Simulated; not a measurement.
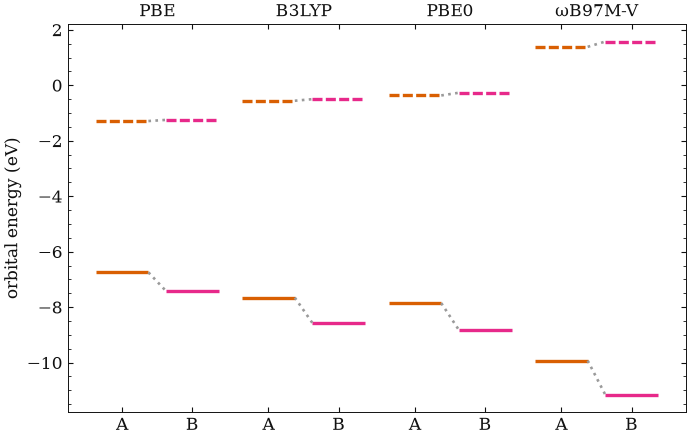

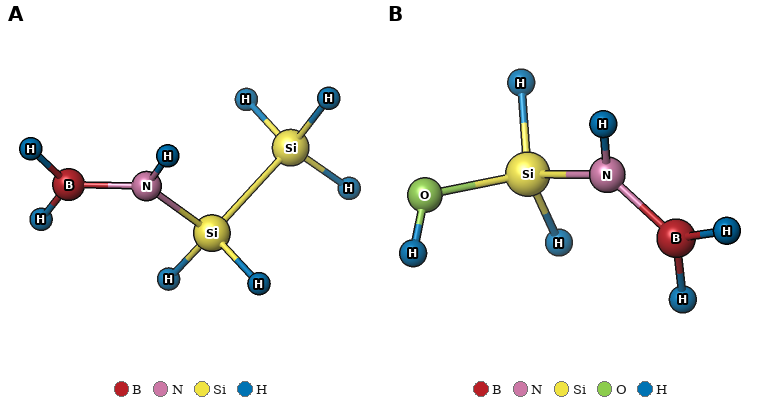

One change: A, BSi₂NH₈ (SMILES BN[SiH2][SiH3]), becomes B, BSiNH₆O (SMILES BN[SiH2]O). SiH₃ on Si is replaced by OH. HOMO (solid) and LUMO (dashed) computed in def2-TZVPP at PBE0-D4/def2-TZVP geometries, both minima by their frequencies, gas phase. Empty levels above zero depend strongly on the basis.

### What does the change do to HOMO and LUMO?

PBE: the HOMO falls by 0.67 eV, the LUMO rises by 0.04 eV, and the separation goes from 5.46 to 6.17 eV. B3LYP: the HOMO falls by 0.91 eV, the LUMO rises by 0.06 eV, and the separation goes from 7.10 to 8.07 eV. PBE0: the HOMO falls by 0.97 eV, the LUMO rises by 0.10 eV, and the separation goes from 7.49 to 8.55 eV. ωB97M-V: the HOMO falls by 1.23 eV, the LUMO rises by 0.19 eV, and the separation goes from 11.31 to 12.73 eV.

### Do the functionals agree on the effect?

They agree on the direction for both levels; the HOMO shift lies between −1.23 and −0.67 eV and the LUMO shift between 0.04 and 0.19 eV, while the separations themselves differ by up to 6.6 eV between functionals.

Note: one conformer of each flexible molecule.
